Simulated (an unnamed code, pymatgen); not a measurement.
# Indexing a powder pattern

The list is the powder pattern of one crystalline phase, taken with neutrons of λ = 1.494 Å. It contains Ta, Na and O.

Calculated pattern (pymatgen): kinematic powder neutron diffraction, constant wavelength, bound coherent scattering lengths of natural elements, Lorentz factor 1/(sin² θ cos θ), nuclear scattering alone, isotropic B of 0.68 Å² (Ta), 1.21 Å² (Na) and 1.55 Å² (O). In this Laue class inequivalent planes fall at the same angle; a line is named by one strong member, which may differ between radiations. Listed are all lines between 0° and 90°, the first 19.

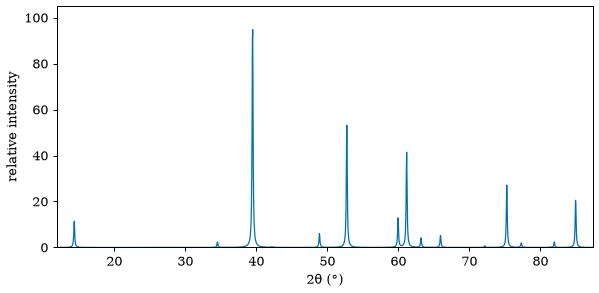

```
2θ (°)   d (Å)      I
14.353  5.9796   11.8
34.515  2.5179    2.4
35.554  2.4467    0.1
39.470  2.2122  100.0
42.205  2.0748    0.3
48.890  1.8051    6.1
52.736  1.6819   53.3
59.960  1.4949   12.8
61.163  1.4683   41.7
63.185  1.4259    4.1
65.933  1.3728    5.4
72.164  1.2684    0.7
75.269  1.2233   27.5
76.034  1.2129    0.1
77.111  1.1985    0.2
77.309  1.1959    1.9
81.506  1.1443    0.2
81.962  1.1391    2.4
84.962  1.1061   21.2
```

Q: What are the crystal system, the lattice parameters and the possible space groups?

The lines index on hexagonal axes, where 1/d² = 4(h² + hk + k²)/(3a²) + l²/c². Least squares over the listed lines gives 4/(3a²) = 0.154620 and 1/c² = 0.003108 Å⁻².

| 2θ (°) | 1/d² obs | hkl | 1/d² calc |
| --- | --- | --- | --- |
| 14.353 | 0.02797 | 003 | 0.02797 |
| 34.515 | 0.15772 | 101 | 0.15773 |
| 35.554 | 0.16705 | 012 | 0.16705 |
| 39.470 | 0.20434 | 104 | 0.20434 |
| 42.205 | 0.23230 | 015 | 0.23231 |
| 48.890 | 0.30689 | 107 | 0.30689 |
| 52.736 | 0.35350 | 018 | 0.35350 |
| 59.960 | 0.44748 | 0 0 12 | 0.44748 |
| 61.163 | 0.46386 | 110 | 0.46386 |
| 63.185 | 0.49183 | 113 | 0.49183 |
| 65.933 | 0.53063 | 0 1 11 | 0.53063 |
| 72.164 | 0.62159 | 021 | 0.62159 |
| 75.269 | 0.66820 | 024 | 0.66820 |
| 76.034 | 0.67979 | 1 0 13 | 0.67979 |
| 77.111 | 0.69617 | 205 | 0.69617 |
| 77.309 | 0.69919 | 0 0 15 | 0.69919 |
| 81.506 | 0.76369 | 0 1 14 | 0.76369 |
| 81.962 | 0.77075 | 027 | 0.77075 |
| 84.962 | 0.81736 | 208 | 0.81736 |

Cell: a = 2.9365 Å, c = 17.9388 Å; volume 134.0 Å³.

All indices obey -h+k+l=3n, so the lattice is rhombohedrally centred (R). The space group sets no further condition on zones or rows. Absences alone leave R3, R-3, R32, R3m and R-3m; intensities must choose among them.

The lines alone don't give the cell's content. In the model, 3 formula units of NaTaO2 fill the cell, 11.2 Å³ a site, density 8.77 g/cm³.

The structure behind the pattern is NaTaO2 in R-3m (no. 166):

```csv
site,atom,x,y,z
3a,Ta,0,0,0
3b,Na,2/3,1/3,5/6
6c,O,0,0,0.7435
```

A made-up structure: cell and coordinates come from a PBE relaxation of a made-up starting structure.

Measured cost of the runs behind these results (NaTaO2), all on 4 threads of Arm Neoverse V1, shared host:

| program | run | level | atoms | k-mesh | cutoff | wall time |
| --- | --- | --- | --- | --- | --- | --- |
| pymatgen | neutron powder pattern | – | – | – | – | 1.8 s |
| unnamed code | cell relaxation | PBE | 4 | 10×10×10 | 420 eV | 14 s |

[Logs are printed without paths, hosts, clocks, repeated set-up lines and the standing remarks that a program may print on its own settings, such as how far it seeks lower states.]

[A formula made up here can match a known compound.]
